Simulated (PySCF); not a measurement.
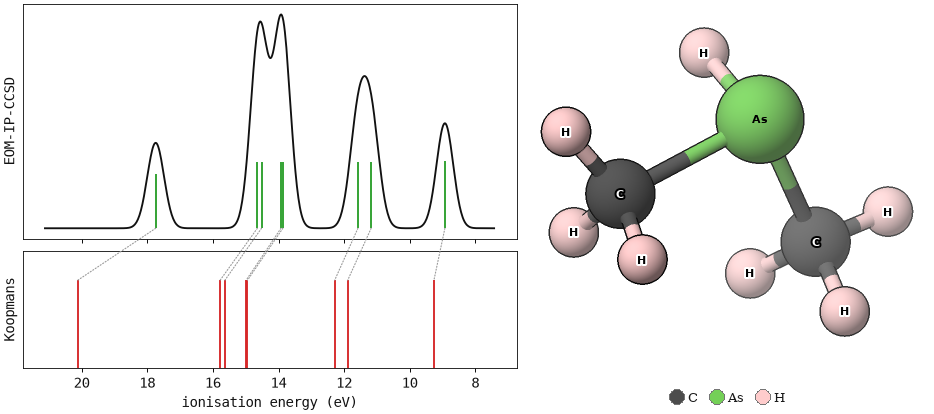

Valence photoelectron lines of C₂H₇As (dimethylarsine), SMILES C[AsH]C: vertical EOM-IP-CCSD/aug-cc-pVDZ (frozen core, PySCF, at a PBE0-D3(BJ)/def2-SVP geometry (no frequency check); 8 lines, one for each of the 8 highest orbitals, so a line of a deeper orbital can be missing among them) above, Hartree-Fock orbital energies with the sign turned below, non-relativistic; dotted lines join each line to its leading orbital. Stick heights are one-hole weights (summed over degenerate lines), not cross-sections; Gaussian width 0.60 eV.

Q: What is the first vertical ionisation energy, and how far is Koopmans' value off?

A: 8.93 eV from the HOMO; Koopmans gives 9.26 eV, 0.33 eV too high.

Q: List the lines.

A:
```tsv
hole	EOM-IP-CCSD (eV)	Koopmans (eV)	one-hole weight
HOMO	8.93	9.26	0.96
HOMO-1	11.18	11.89	0.95
HOMO-2	11.58	12.29	0.95
HOMO-3	13.87	14.95	0.95
HOMO-4	13.93	14.99	0.95
HOMO-5	14.52	15.63	0.95
HOMO-6	14.65	15.78	0.94
HOMO-7	17.74	20.12	0.78
```

Caveats: small basis, so the lines can lie some tenths of an eV too low.

The PySCF run behind this (10 atoms in its input) took 2.9 min (wall time) on one thread of Arm Neoverse V2, with a peak memory of 2.5 GiB. The host was shared with other jobs, which can slow a run.
